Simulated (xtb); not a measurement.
# C2H8BGa (SMILES BC[CH2][GaH2]): GFN1-xTB

Aim: the vertical singlet–triplet gap of C2H8BGa at GFN1-xTB, from 2 runs. 

The calculation is run with xtb 6.7.1.

12 further runs of the same task are left out: 12 set aside as unsound or not needed.

## (1) The molecule

C2H8BGa: 12 atoms, total charge 0, spin state singlet. SMILES: `BC[CH2][GaH2]`. Geometry: a GFN2-xTB relaxation, a rough one for these elements and not checked as a minimum. This is one conformer, not always the lowest.

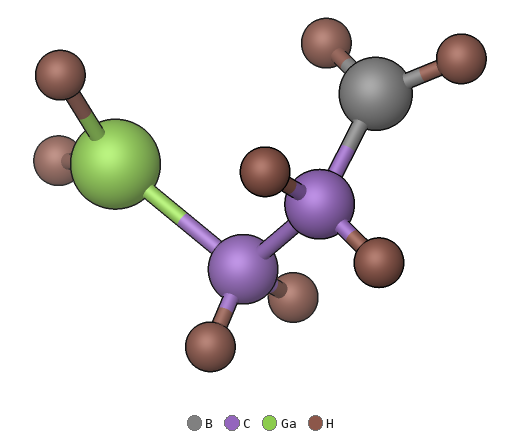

Viewed from a chosen angle; boron grey, carbon purple, gallium green, hydrogen brown.

## (2) Energy and gradient at GFN1-xTB

Input file .CHRG:

```
0
```

Input file .UHF:

```
0
```

Input file mol.xyz:

```xyz
12

B     -1.030760     1.351230     0.226590
C     -0.430480     0.456670    -0.903140
C     -0.068100    -0.982980    -0.484720
Ga     1.300580    -0.901760     1.024280
H     -1.747490     2.242460    -0.007920
H     -0.694900     1.134890     1.339330
H     -1.014400     0.445510    -1.827510
H      0.507370     0.980580    -1.159810
H     -0.967770    -1.515230    -0.150340
H      0.309320    -1.538690    -1.354880
H      2.417990     0.231370     1.046520
H      1.418650    -1.904050     2.251580
```

On the command line:

```console
$ xtb mol.xyz --gfn 1 --json --grad > xtb.out 2> xtb.err
```

Log:

```text
* xtb version 6.7.1
[...]
          :  # basis functions                  38          :
[...]
          :  # electrons                        22          :
[...]
          :  Hamiltonian                  GFN1-xTB          :
[...]
          :  net charge                          0          :
          :  unpaired electrons                  0          :
[...]
   *** convergence criteria satisfied after 10 iterations ***
[...]
         ::                     SUMMARY                     ::
         :::::::::::::::::::::::::::::::::::::::::::::::::::::
         :: total energy             -11.202756741641 Eh    ::
         :: gradient norm              0.026441178498 Eh/a0 ::
         :: HOMO-LUMO gap              3.430750462868 eV    ::
         ::.................................................::
         :: SCC energy               -11.330336502074 Eh    ::
         :: -> electrostatic           0.007279870315 Eh    ::
         :: repulsion energy           0.131121501792 Eh    ::
         :: dispersion energy         -0.003541741359 Eh    ::
         :: halogen bond corr.         0.000000000000 Eh    ::
         :: add. restraining           0.000000000000 Eh    ::
         :: total charge              -0.000000000000 e     ::
         :::::::::::::::::::::::::::::::::::::::::::::::::::::
[...]
        11        2.0000           -0.4110507             -11.1853 (HOMO)
        12                         -0.2849730              -7.7545 (LUMO)
[...]
     #   Z sym  total        # sym  WBO       # sym  WBO       # sym  WBO
 ---------------------------------------------------------------------------
     1   5      3.117 --     2      1.083     5      0.962     6      0.910
     2   6      3.983 --     1      1.083     3      0.990     7      0.965
                             8      0.908
     3   6      3.946 --     2      0.990     9      0.952    10      0.948
                             4      0.888
     4  31      2.867 --     3      0.888    11      0.867    12      0.862
     5   1      0.999 --     1      0.962
     6   1      0.998 --     1      0.910
     7   1      1.006 --     2      0.965
     8   1      1.005 --     2      0.908
     9   1      1.006 --     3      0.952
    10   1      1.005 --     3      0.948
    11   1      0.984 --     4      0.867
[...]
          | TOTAL ENERGY              -11.202756741641 Eh   |
          | GRADIENT NORM               0.026441178498 Eh/α |
          | HOMO-LUMO GAP               3.430750462868 eV   |
           -------------------------------------------------
[...]
```

Standard error:

```text
normal termination of xtb
```

Run time: 0.038 s. Hardware: 1 thread of Arm Neoverse N1, shared host.

## (3) The triplet at the same level

Input file start.xyz:

```xyz
12
start
B     -1.030760     1.351230     0.226590
C     -0.430480     0.456670    -0.903140
C     -0.068100    -0.982980    -0.484720
Ga     1.300580    -0.901760     1.024280
H     -1.747490     2.242460    -0.007920
H     -0.694900     1.134890     1.339330
H     -1.014400     0.445510    -1.827510
H      0.507370     0.980580    -1.159810
H     -0.967770    -1.515230    -0.150340
H      0.309320    -1.538690    -1.354880
H      2.417990     0.231370     1.046520
H      1.418650    -1.904050     2.251580
```

On the command line:

```console
$ xtb start.xyz --uhf 2 --gfn 1 --grad > run.log 2> xtb.err
```

Log:

```text
* xtb version 6.7.1
[...]
          :  # basis functions                  38          :
[...]
          :  # electrons                        22          :
[...]
          :  Hamiltonian                  GFN1-xTB          :
[...]
          :  net charge                          0          :
          :  unpaired electrons                  2          :
[...]
   *** convergence criteria satisfied after 18 iterations ***
[...]
         ::                     SUMMARY                     ::
         :::::::::::::::::::::::::::::::::::::::::::::::::::::
         :: total energy             -11.032233783730 Eh    ::
         :: gradient norm              0.051066380907 Eh/a0 ::
         :: HOMO-LUMO gap              1.267879172467 eV    ::
         ::.................................................::
         :: SCC energy               -11.159813544163 Eh    ::
         :: -> electrostatic           0.008222542450 Eh    ::
         :: repulsion energy           0.131121501792 Eh    ::
         :: dispersion energy         -0.003541741359 Eh    ::
         :: halogen bond corr.         0.000000000000 Eh    ::
         :: add. restraining           0.000000000000 Eh    ::
         :: total charge              -0.000000000000 e     ::
         :::::::::::::::::::::::::::::::::::::::::::::::::::::
[...]
        12        1.0000           -0.2358091              -6.4167 (HOMO)
        13                         -0.1892154              -5.1488 (LUMO)
[...]
     #   Z sym  total        # sym  WBO       # sym  WBO       # sym  WBO
 ---------------------------------------------------------------------------
     1   5      2.854 --     2      0.948     5      0.788     6      0.741
                             4      0.211
     2   6      3.877 --     3      1.014     1      0.948     8      0.938
                             7      0.891
     3   6      3.787 --     2      1.014     9      0.942    10      0.933
                             4      0.703
     4  31      2.877 --    11      0.845    12      0.842     3      0.703
                             1      0.211
     5   1      0.848 --     1      0.788
     6   1      0.915 --     1      0.741
     7   1      0.970 --     2      0.891
     8   1      1.035 --     2      0.938
     9   1      1.020 --     3      0.942
[...]
          | TOTAL ENERGY              -11.032233783730 Eh   |
          | GRADIENT NORM               0.051066380907 Eh/α |
          | HOMO-LUMO GAP               1.267879172467 eV   |
           -------------------------------------------------
[...]
```

Standard error:

```text
normal termination of xtb
```

It took 0.042 s on 1 thread of Arm Neoverse N1, shared host.

## (4) What came out

At GFN1-xTB:

| quantity | value |
| --- | --- |
| singlet: total energy | -11.20276 Eh |
| singlet: dipole moment | 1.73 D |
| singlet: HOMO energy | -11.19 eV |
| singlet: LUMO energy | -7.75 eV |
| singlet: HOMO–LUMO gap | 3.43 eV |
| singlet: dispersion energy | -9.30 kJ/mol |
| singlet: largest force on an atom | 0.823 eV/Å |
| triplet: total energy | -11.03223 Eh |
| triplet: dipole moment | 4.14 D |
| triplet: HOMO energy (partly filled) | -6.42 eV |
| triplet: LUMO energy | -5.15 eV |
| triplet: dispersion energy | -9.30 kJ/mol |
| triplet: largest force on an atom | 1.569 eV/Å |
| vertical energy of the triplet above the singlet | 4.640 eV |

In words: The method runs without spin polarisation, so open shells lack the exchange term that lowers high spin: such gaps come out too high and can have the wrong sign. The largest force (singlet) is 0.82 eV/Å: the shape isn't a stationary point for this species at this level. At this shape the triplet lies 4.64 eV (107 kcal/mol) above the singlet. Mulliken charges (singlet) run from -0.17 on C3 to +0.33 on Ga4.
